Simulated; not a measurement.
# Alloy of Cu2O and Ag2O (4 of 32 Cu sites exchanged), 48 atoms

How does this alloy cell relax, and what gap do PBEsol and HSE06 give?

Method: density functional theory, PAW datasets, plane waves.

### Step 1. The starting cell

48 atoms (28 Cu, 4 Ag, 16 O); a = 8.561 Å, b = 8.561 Å, c = 8.561 Å, α = 90.00°, β = 90.00°, γ = 90.00°. All atoms were shaken off their sites by about 0.02 Å along each axis.

Steps to follow: (2) PBEsol cell relaxation at the single k point (¼, ¼, ¼), on 1 × NVIDIA H100 80GB HBM3 with 2 threads of AMD EPYC 7R13; (3) HSE06 single point at the single k point (¼, ¼, ¼), on 1 × NVIDIA H100 80GB HBM3 with 2 threads of AMD EPYC 7R13.

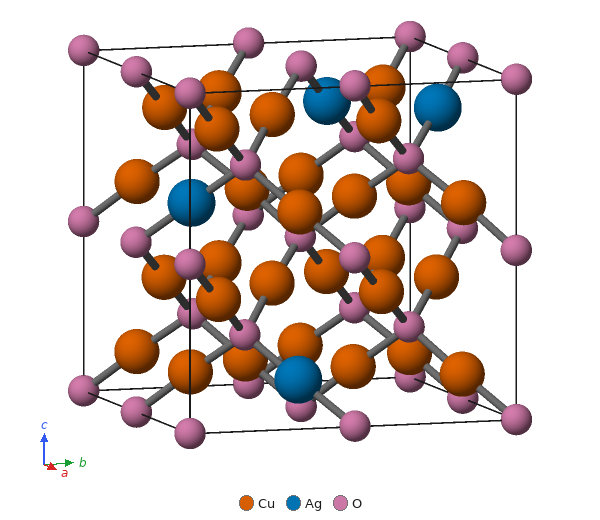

The starting cell, seen slightly off an axis (copper orange, silver blue, oxygen pink). Atoms on faces are repeated.

### Step 2. Relaxing cell and atoms with PBEsol

The input, in.yaml:

```yaml
crystal:
  lattice:
    - [8.561158, 0.000000, 0.000000]
    - [0.000000, 8.561158, 0.000000]
    - [0.000000, 0.000000, 8.561158]
  atoms:
    - { symbol: Cu, position: [0.124495, 0.122340, 0.126686] }
    - { symbol: Cu, position: [0.126057, 0.122649, 0.626587] }
    - { symbol: Cu, position: [0.126736, 0.622100, 0.125087] }
    - { symbol: Cu, position: [0.124267, 0.625736, 0.624196] }
    - { symbol: Cu, position: [0.624203, 0.123464, 0.129682] }
    - { symbol: Cu, position: [0.620810, 0.623576, 0.124337] }
    - { symbol: Cu, position: [0.625069, 0.626017, 0.625555] }
    - { symbol: Cu, position: [0.375177, 0.373161, 0.126050] }
    - { symbol: Cu, position: [0.374528, 0.379143, 0.627290] }
    - { symbol: Cu, position: [0.373415, 0.877008, 0.124001] }
    - { symbol: Cu, position: [0.378700, 0.872394, 0.623742] }
    - { symbol: Cu, position: [0.874107, 0.377560, 0.620576] }
    - { symbol: Cu, position: [0.876425, 0.874220, 0.123914] }
    - { symbol: Cu, position: [0.876548, 0.878684, 0.627581] }
    - { symbol: Cu, position: [0.376911, 0.123534, 0.376506] }
    - { symbol: Cu, position: [0.378264, 0.125077, 0.875612] }
    - { symbol: Cu, position: [0.371445, 0.623342, 0.372303] }
    - { symbol: Cu, position: [0.874304, 0.128410, 0.373733] }
    - { symbol: Cu, position: [0.875426, 0.122879, 0.874940] }
    - { symbol: Cu, position: [0.875812, 0.627004, 0.376563] }
    - { symbol: Cu, position: [0.877004, 0.618318, 0.878993] }
    - { symbol: Cu, position: [0.124652, 0.374049, 0.377170] }
    - { symbol: Cu, position: [0.121918, 0.375191, 0.876350] }
    - { symbol: Cu, position: [0.127029, 0.874042, 0.372825] }
    - { symbol: Cu, position: [0.125520, 0.876424, 0.873031] }
    - { symbol: Cu, position: [0.623919, 0.373951, 0.380015] }
    - { symbol: Cu, position: [0.626111, 0.373889, 0.875721] }
    - { symbol: Cu, position: [0.622087, 0.878262, 0.377319] }
    - { symbol: Ag, position: [0.625008, 0.126709, 0.626357] }
    - { symbol: Ag, position: [0.875361, 0.372407, 0.128090] }
    - { symbol: Ag, position: [0.375308, 0.623456, 0.873801] }
    - { symbol: Ag, position: [0.625268, 0.881199, 0.875181] }
    - { symbol: O, position: [0.000060, 0.000085, 0.000827] }
    - { symbol: O, position: [0.998361, 0.000167, 0.497936] }
    - { symbol: O, position: [0.002141, 0.504632, 0.002136] }
    - { symbol: O, position: [0.004416, 0.502855, 0.497219] }
    - { symbol: O, position: [0.504091, 0.997250, 0.001652] }
    - { symbol: O, position: [0.501084, 0.997074, 0.500343] }
    - { symbol: O, position: [0.498904, 0.503873, 0.996784] }
    - { symbol: O, position: [0.500203, 0.500916, 0.496475] }
    - { symbol: O, position: [0.247977, 0.253587, 0.247941] }
    - { symbol: O, position: [0.246844, 0.252331, 0.745433] }
    - { symbol: O, position: [0.249423, 0.748566, 0.245364] }
    - { symbol: O, position: [0.248502, 0.749926, 0.748142] }
    - { symbol: O, position: [0.746207, 0.250537, 0.248563] }
    - { symbol: O, position: [0.749106, 0.251653, 0.747925] }
    - { symbol: O, position: [0.749447, 0.752803, 0.251975] }
    - { symbol: O, position: [0.749571, 0.751046, 0.746448] }
  symmetry: { detect: false }
kpoints:
  mp_grid: { grid: [1, 1, 1], shift: [0.25, 0.25, 0.25] }
hamiltonian:
  xc: pbesol
scf:
  occupations: { method: fermi_dirac, width: 0.01 }
relax:
  f_tol: 0.03
  max_steps: 80
  escape_saddle: false
  adjacent_minimum: "off"
  cell: { fix: [shape] }
output:
  forces: true
  eigenvalues: true
  populations: true
```

The run is started by

```console
$ dft run in.yaml --threads 2 --pin off --max-ram 30400MiB --runs-dir r --events-out ev --progress --plain --backend cuda --devices 0, --max-vram 18GiB
```

The program printed:

```text
Pseudopotentials: kind: paw
Functional definition: PBEsol
  exchange = pbesol_x
  correlation = pbesol_c
Crystal: 48 atoms, lattice volume = 627.477 Å³
Basis set: ecut = 420 eV, 12197 PW (Γ), exchange–correlation on 120×120×120 points (8 copies of the dense FFT grid, shifted against one another)
Bands: 423, of which v1, the nominal top of the filled ones, is band 352 counted from 1 (351 counted from 0)
Symmetry: 1 space group operations
k-points: 1
Non-local potential: Cu, projectors of the file, l = 0: 3, l = 1: 2, l = 2: 3, l = 3: 1
Non-local potential: Ag, projectors of the file, l = 0: 3, l = 1: 2, l = 2: 2, l = 3: 1
Non-local potential: O, projectors of the file, l = 0: 2, l = 1: 2, l = 2: 1
PAW form: soft (Blöchl's): semilocal exchange-correlation on the pseudo side does not see the compensation charge
PAW frozen core: Cu, regenerated for the run's functional, and the local potential with it (the file was generated under x = pbe(κ = 0.804, μ = 0.2195149727645171), c = pbe(β = 0.06672455060314922))
PAW frozen core: Ag, regenerated for the run's functional, and the local potential with it (the file was generated under x = pbe(κ = 0.804, μ = 0.2195149727645171), c = pbe(β = 0.06672455060314922))
PAW frozen core: O, regenerated for the run's functional, and the local potential with it (the file was generated under x = pbe(κ = 0.804, μ = 0.2195149727645171), c = pbe(β = 0.06672455060314922))
PAW one-centre angular grid: Cu, 590 points (default); XC on 64 Gauss nodes
PAW one-centre angular grid: Ag, 590 points (default); XC on 64 Gauss nodes
PAW one-centre angular grid: O, 110 points (default); XC on 64 Gauss nodes
Initial density: superposition of atomic densities (neutral atoms: chi_scale 0, normalization atom), corrected by the library's trained network
Initial wavefunctions: pseudopotential atomic-orbital guess
Functional: x = pbesol(κ = 0.804, μ = 0.12345679012345678), c = pbesol(β = 0.046)
SCF iter   1: F=—  HF=-223520.522015 eV  |F-HF|=—  |Δ(HF+E_count)|=         —  Δρ=2.06e-2  dr2=1.85e0  ethr=1.77e-3  ⟨swp⟩=6.0  Hψ=1435  notcnv=0  defer=55
preconditioner: auto → Resta (q_TF=auto, 2.781 Å⁻¹)  ε∞=10.9  [insulator: Δε(μ)=1.000 eV  Ē_g=9.974 eV  σ=0.010 eV  W_gap=1.00  n_scr=250 (ndim 8)  ℏωp=31.4 eV  f_vac=0.019  D(μ)=0.00/eV (n_scr^D=0)  ε∞_Penn≈10.9]
SCF iter   2: F=—  HF=-223520.230979 eV  |F-HF|=—  |Δ(HF+E_count)|=   2.91e-1  Δρ=1.08e-2  dr2=3.86e-1  ethr=2.62e-4  ⟨swp⟩=2.0  Hψ=702  notcnv=0  defer=64
SCF iter   3: F=—  HF=-223520.109550 eV  |F-HF|=—  |Δ(HF+E_count)|=   1.21e-1  Δρ=4.54e-3  dr2=9.78e-2  ethr=5.48e-5  ⟨swp⟩=3.0  Hψ=725  notcnv=0  defer=64
SCF iter   4: F=—  HF=-223520.101464 eV  |F-HF|=—  |Δ(HF+E_count)|=   8.09e-3  Δρ=1.62e-3  dr2=1.79e-2  ethr=1.39e-5  ⟨swp⟩=2.0  Hψ=503  notcnv=0  defer=64
SCF iter   5: F=—  HF=-223520.105634 eV  |F-HF|=—  |Δ(HF+E_count)|=   4.17e-3  Δρ=9.95e-4  dr2=4.48e-3  ethr=2.55e-6  ⟨swp⟩=2.0  Hψ=540  notcnv=0  defer=64
SCF iter   6: F=—  HF=-223520.084609 eV  |F-HF|=—  |Δ(HF+E_count)|=   2.10e-2  Δρ=7.86e-4  dr2=2.51e-3  ethr=6.36e-7  ⟨swp⟩=2.0  Hψ=842  notcnv=0  defer=64
SCF iter   7: F=—  HF=-223520.091214 eV  |F-HF|=—  |Δ(HF+E_count)|=   6.61e-3  Δρ=4.38e-4  dr2=8.55e-4  ethr=3.57e-7  ⟨swp⟩=2.0  Hψ=488  notcnv=0  defer=64
SCF iter   8: F=—  HF=-223520.084397 eV  |F-HF|=—  |Δ(HF+E_count)|=   6.82e-3  Δρ=1.23e-4  dr2=9.38e-5  ethr=1.21e-7  ⟨swp⟩=2.0  Hψ=690  notcnv=0  defer=64
SCF iter   9: F=—  HF=-223520.090996 eV  |F-HF|=—  |Δ(HF+E_count)|=   6.60e-3  Δρ=4.50e-5  dr2=1.57e-5  ethr=1.33e-8  ⟨swp⟩=3.0  Hψ=555  notcnv=0  defer=64
SCF iter  10: F=—  HF=-223520.091004 eV  |F-HF|=—  |Δ(HF+E_count)|=   8.38e-6  Δρ=6.47e-5  dr2=2.02e-5  ethr=2.23e-9  ⟨swp⟩=2.0  Hψ=710  notcnv=0  defer=64
SCF iter  11: F=—  HF=-223520.091004 eV  |F-HF|=—  |Δ(HF+E_count)|=   6.35e-7  Δρ=3.88e-5  dr2=7.07e-6  ethr=2.23e-9  ⟨swp⟩=2.0  Hψ=709  notcnv=0  defer=64
SCF iter  12: F=—  HF=-223520.091003 eV  |F-HF|=—  |Δ(HF+E_count)|=   4.75e-7  Δρ=1.05e-5  dr2=5.25e-7  ethr=1.00e-9  ⟨swp⟩=2.0  Hψ=710  notcnv=0  defer=64
SCF iter  13: F=—  HF=-223520.091003 eV  |F-HF|=—  |Δ(HF+E_count)|=   1.75e-9  Δρ=6.44e-6  dr2=2.45e-7  ethr=7.46e-11  ⟨swp⟩=2.0  Hψ=693  notcnv=0  defer=64
SCF iter  14: F=—  HF=-223520.091003 eV  |F-HF|=—  |Δ(HF+E_count)|=   4.45e-8  Δρ=9.72e-6  dr2=4.14e-7  ethr=3.49e-11  ⟨swp⟩=2.0  Hψ=707  notcnv=0  defer=64
SCF iter  15: F=-223520.091003 eV  HF=-223520.091003 eV  |F-HF|=8.96e-8  |Δ(HF+E_count)|=   5.95e-8  Δρ=4.31e-6  dr2=9.38e-8  ethr=1.42e-11  ⟨swp⟩=7.0  Hψ=1663  notcnv=0
SCF 1 converged in 15 iterations: F = -223520.091003 eV  dr2 = 9.38e-8
relax step   1: F+E_penalty+E_count = -223520.09100298 eV  Δ(F+E_penalty+E_count) = +0.000e0 eV  max|allowed force component| = 3.633e0 eV/Å  Δτ_max = 0.0000 Å  P = +1.818 GPa  Ω = 627.477 Å³  fix = [alpha, beta, gamma, b/a, c/a]  reactions: b/a -0.031, c/a +0.012 GPa; alpha -0.452, beta +0.241, gamma +0.055 GPa/rad  (15 SCF iters, dr2 threshold 1.00e-7 eV, accepted)
[... 9 lines left out ...]
relax step   2: F+E_penalty+E_count = -223522.56594025 eV  Δ(F+E_penalty+E_count) = -2.475e0 eV  max|allowed force component| = 1.730e0 eV/Å  Δτ_max = 0.1023 Å  P = -0.296 GPa  Ω = 631.265 Å³  energy of the carried Pulay correction = -9.627e-3 eV  fix = [alpha, beta, gamma, b/a, c/a]  reactions: b/a -0.058, c/a +0.017 GPa; alpha -0.208, beta +0.292, gamma +0.039 GPa/rad  (11 SCF iters, dr2 thresho [...]
[... 2 lines left out ...]
relax step   3: F+E_penalty+E_count = -223523.69199312 eV  Δ(F+E_penalty+E_count) = -1.126e0 eV  max|allowed force component| = 1.707e-1 eV/Å  Δτ_max = 0.1536 Å  P = +0.719 GPa  Ω = 625.412 Å³  energy of the carried Pulay correction = +5.272e-3 eV  fix = [alpha, beta, gamma, b/a, c/a]  reactions: b/a -0.065, c/a +0.027 GPa; alpha +0.305, beta +0.315, gamma +0.289 GPa/rad  (13 SCF iters, dr2 thresh [...]
[... 2 lines left out ...]
relax step   4: F+E_penalty+E_count = -223523.71435432 eV  Δ(F+E_penalty+E_count) = -2.236e-2 eV  max|allowed force component| = 1.282e-1 eV/Å  Δτ_max = 0.1477 Å  P = -0.007 GPa  Ω = 629.040 Å³  energy of the carried Pulay correction = -3.981e-3 eV  fix = [alpha, beta, gamma, b/a, c/a]  reactions: b/a -0.073, c/a +0.036 GPa; alpha +0.351, beta +0.333, gamma +0.243 GPa/rad  (11 SCF iters, dr2 thres [...]
[... 2 lines left out ...]
relax step   5: F+E_penalty+E_count = -223523.72571627 eV  Δ(F+E_penalty+E_count) = -1.136e-2 eV  max|allowed force component| = 5.081e-2 eV/Å  Δτ_max = 0.0617 Å  P = -0.057 GPa  Ω = 629.507 Å³  energy of the carried Pulay correction = -5.167e-3 eV  fix = [alpha, beta, gamma, b/a, c/a]  reactions: b/a -0.067, c/a +0.033 GPa; alpha +0.380, beta +0.321, gamma +0.271 GPa/rad  (11 SCF iters, dr2 thres [...]
[... 9 lines left out ...]
relax step   6: F+E_penalty+E_count = -223523.73136837 eV  Δ(F+E_penalty+E_count) = -5.652e-3 eV  max|allowed force component| = 1.090e-2 eV/Å  Δτ_max = 0.0377 Å  P = -0.009 GPa  Ω = 629.502 Å³  energy of the carried Pulay correction = -5.154e-3 eV  fix = [alpha, beta, gamma, b/a, c/a]  reactions: b/a -0.064, c/a +0.031 GPa; alpha +0.336, beta +0.305, gamma +0.283 GPa/rad  (11 SCF iters, dr2 thres [...]
[... 13 lines left out ...]
relax step   7: F+E_penalty+E_count = -223523.74107249 eV  Δ(F+E_penalty+E_count) = -9.704e-3 eV  max|allowed force component| = 1.071e-2 eV/Å  Δτ_max = 0.0000 Å  P = -0.010 GPa  Ω = 629.502 Å³  fix = [alpha, beta, gamma, b/a, c/a]  reactions: b/a -0.064, c/a +0.030 GPa; alpha +0.333, beta +0.303, gamma +0.281 GPa/rad  stress off target by 1.04e-2 GPa on what of the cell is left free  SCF on the b [...]
SCF converged after 9 iterations
Free energy (F): -223523.741072 eV
Harris-Foulkes:  -223523.741072 eV  (|F-HF|=3.49e-10)
Internal energy: -223523.741072 eV  (E = F + TS)
E sigma→0 (E₀):  -223523.741072 eV
Fermi energy:    11.653272 eV
--- Per-component energies (eV) ---
  E_band       = -13960.250683
  E_kinetic    = 13267.443633
  E_local      = -149699.249624  (includes V_loc(G=0)·N_el)
  E_nonlocal   = 12209.672269
  E_hartree    = 65401.157002
  E_xc         = -4337.205795
  E_vxc        = -5590.733660  (∫ρ·V_xc dr)
  E_paw        = -63400.415893  (= ΣΔE_a)
  E_vpaw       = -14949.738703  (= ΣTr[D̂ρ^β])
  E_aug_tail   = 0.045594  (compensation charges beyond the density's cutoff)
  E_ewald      = -96972.817483
  E_core_change = 7.629224  (= ΣΔE_core)
  E_smearing   = -0.000000  (= −TS)
  E_closure    = 0.000000  (closes the sum)
  Σ components = -223523.741072   (vs F -223523.741072, Δ=0.00e0)
--- Forces (eV/Å), atoms counted from 1 ---
  atom   1  Cu     0.00177888     0.00332525     0.00073240
  atom   2  Cu    -0.00013174    -0.00067834    -0.00420600
  atom   3  Cu    -0.00971223     0.00098392    -0.00366495
  atom   4  Cu     0.00091730    -0.00102846     0.00312822
  atom   5  Cu     0.00192630     0.00115522    -0.00375295
  atom   6  Cu    -0.00270260     0.00268262    -0.00354574
  atom   7  Cu    -0.00836164     0.00172019    -0.00337698
  atom   8  Cu    -0.00013369     0.00314015     0.00138424
  atom   9  Cu    -0.00465604    -0.00152701    -0.00535735
  atom  10  Cu    -0.00003172    -0.00094085    -0.00030857
  atom  11  Cu     0.00025579    -0.00159489     0.00236901
  atom  12  Cu     0.00011729     0.00105421     0.00545406
  atom  13  Cu     0.00292430     0.00139306    -0.00086264
  atom  14  Cu     0.00052745    -0.00108114     0.00153103
  atom  15  Cu     0.00281872     0.00197321    -0.00103724
  atom  16  Cu    -0.00010668    -0.00338249    -0.00769501
  atom  17  Cu    -0.00246870     0.00338669     0.00049668
  atom  18  Cu    -0.00109645     0.00167524    -0.00532666
  atom  19  Cu     0.00140399    -0.00527485    -0.00258448
  atom  20  Cu     0.00393305    -0.00343094     0.00460563
  atom  21  Cu     0.00270938    -0.00138569     0.00365838
  atom  22  Cu     0.00094093     0.00122952    -0.00124239
  atom  23  Cu    -0.00638889     0.00345843    -0.00262175
  atom  24  Cu     0.00191630    -0.00048352    -0.00082296
  atom  25  Cu    -0.00084705     0.00096721     0.00022071
  atom  26  Cu    -0.00202221    -0.00232716    -0.00377155
  atom  27  Cu     0.00121820     0.00327551    -0.00132478
  atom  28  Cu     0.00426183     0.00098590    -0.00202963
  atom  29  Ag    -0.00528971    -0.00363313    -0.00181678
  atom  30  Ag     0.00529751     0.00057377     0.00337854
  atom  31  Ag     0.00187824     0.00456157    -0.00388690
  atom  32  Ag    -0.00215871     0.00271789    -0.00510878
  atom  33  O     -0.00645537     0.00210963     0.00589172
  atom  34  O     -0.00459226    -0.00436097     0.00229236
  atom  35  O     -0.00056295    -0.00424297     0.00243317
  atom  36  O      0.00139311    -0.00349755    -0.00394713
  atom  37  O     -0.00673238    -0.00247287     0.00025582
  atom  38  O     -0.01071479    -0.00952172     0.00030057
  atom  39  O      0.00524026     0.00187860     0.00310470
  atom  40  O     -0.00034088    -0.00128573     0.00705902
  atom  41  O     -0.00451876     0.00476234     0.00856987
  atom  42  O      0.00758533    -0.00056348     0.00366594
  atom  43  O      0.00696938     0.00466670     0.00082347
  atom  44  O      0.00687580     0.00696527    -0.00245632
  atom  45  O      0.00417193    -0.00160232     0.00784773
  atom  46  O      0.00634901     0.00181045     0.00965663
  atom  47  O      0.00426433    -0.00452829    -0.00386026
  atom  48  O      0.00235011    -0.00360850    -0.00425237
  max |Σ_I F_I| component: 7.09e-7 eV/Å
--- Stress (GPa, compression-positive) ---
        0.023197      -0.281215      -0.302760
       -0.281215      -0.074369      -0.333225
       -0.302760      -0.333225       0.020014
  P = ⅓ Tr σ = -0.0104 GPa (-0.104 kbar)
--- Band table (eV) ---
  k-point 0: bands = [... 340 lower levels ..., "10.6352", "10.6549", "10.6844", "10.7108", "10.7543", "10.7935", "10.8117", "10.8275", "10.8715", "10.8898", "10.9259", "11.1657", "12.1408", "12.8590", "12.9309", "13.0762", "13.1198", "13.1591", "13.2565", "13.4869", "13.5533", "13.6762", "13.7445", "13.8540", ... 59 higher levels ...]
--- Relaxed structure (6 steps of the walk, 6 accepted, 1 SCFs on fresh bases) ---
  F+E_penalty+E_count = -223523.74107249 eV   max|allowed force component| = 1.071e-2 eV/Å   (the final SCF, on the basis selected at the relaxed cell)
  cell:  # Å, volume = 629.5017 Å³
    - [8.570357905967217, 1.8759002579410164e-112, 1.1161730062026916e-111]
    - [1.8759002579410164e-112, 8.570357905967217, 4.047477110622469e-113]
    - [1.1161730062026916e-111, 4.047477110622469e-113, 8.570357905967217]
  atoms:
    - { symbol: Cu, position: [0.11958826356862977, 0.12348194220297172, 0.12656944873351197] }
    - { symbol: Cu, position: [0.12690929642679796, 0.1250413445340255, 0.62027195325111] }
[... 46 atoms left out; the next input holds them all, rounded ...]
--- Löwdin populations: 48 sites ---
  site symbol       q [e]
     0     Cu     18.4331
     1     Cu     18.4390
[... 46 atoms left out ...]
  spilling = 0.004370 (of n_electrons = 704.000000)
```

Run time: 50 s. Hardware: 1 × NVIDIA H100 80GB HBM3 with 2 threads of AMD EPYC 7R13, shared host; peak host memory 1.3 GiB.

The walk (solves on a freshly chosen basis count as rows, and their energies jump a little):

```
accepted step  energy change (eV)  largest force component (eV/Å)  SCF cycles  pressure (GPa)
            1               0.000                           3.633          15            1.82
            2              -2.475                           1.730          11           -0.30
            3              -3.601                           0.171          13            0.72
            4              -3.623                           0.128          11           -0.01
            5              -3.635                           0.051          11           -0.06
            6              -3.640                           0.011          11           -0.01
            7              -3.650                           0.011           9           -0.01
```

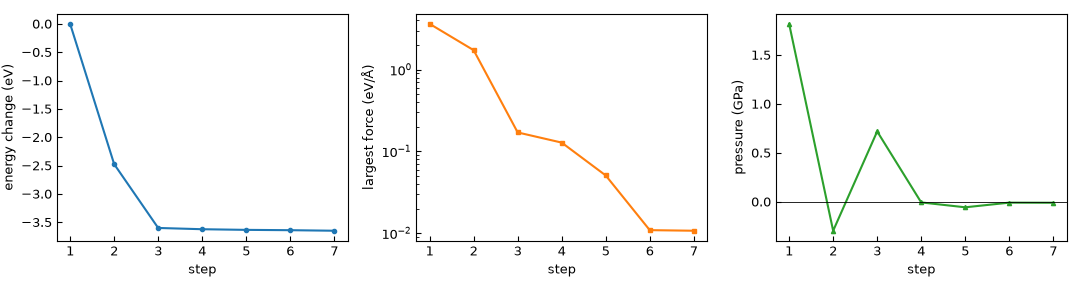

Energy, largest force component and pressure along the relaxation.

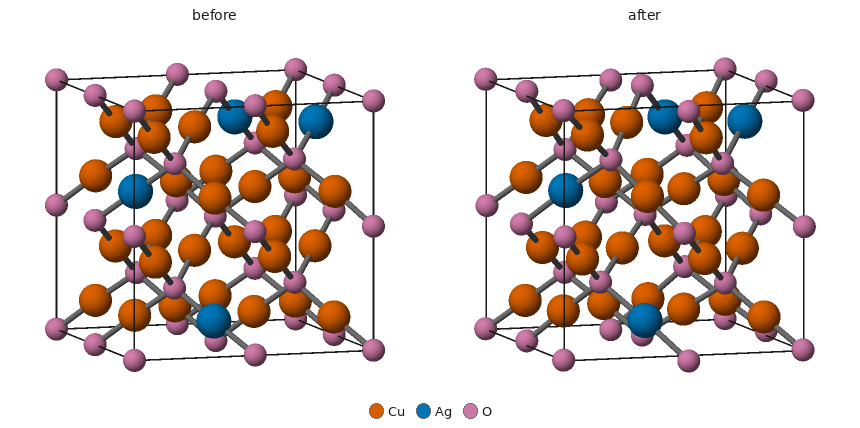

Before and after, at one scale.

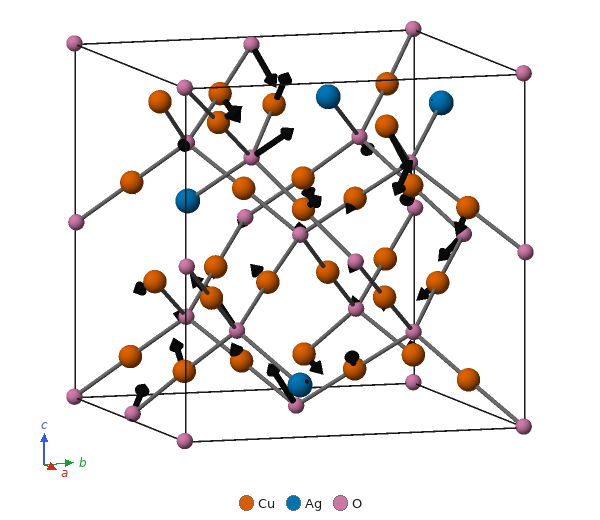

The relaxed cell; black arrows show the larger shifts of the atoms, drawn 5 times longer.

|  | before | after | change |
| --- | --- | --- | --- |
| a (Å) | 8.561 | 8.570 | +0.11 % |
| b (Å) | 8.561 | 8.570 | +0.11 % |
| c (Å) | 8.561 | 8.570 | +0.11 % |
| volume (Å³/atom) | 13.072 | 13.115 | +0.32 % |

Bonds in the relaxed cell, counted within a distance cut:

```
pair  count  mean (Å)  spread (Å)  least   most
Ag–O      8     2.098       0.014  2.078  2.115
Cu–O     56     1.824       0.007  1.809  1.839
```

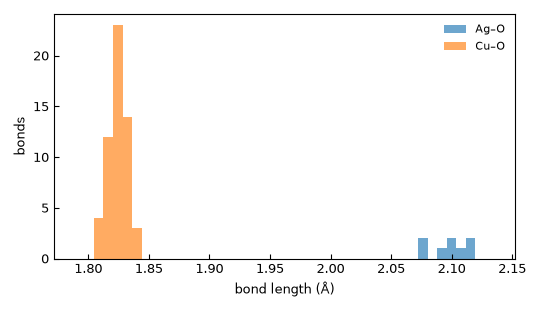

Spread of the bond lengths.

Spacing of the frontier levels at the single k point (¼, ¼, ¼): 0.98 eV (11.166 to 12.141 eV).

(Continued in part 2 of 2.)
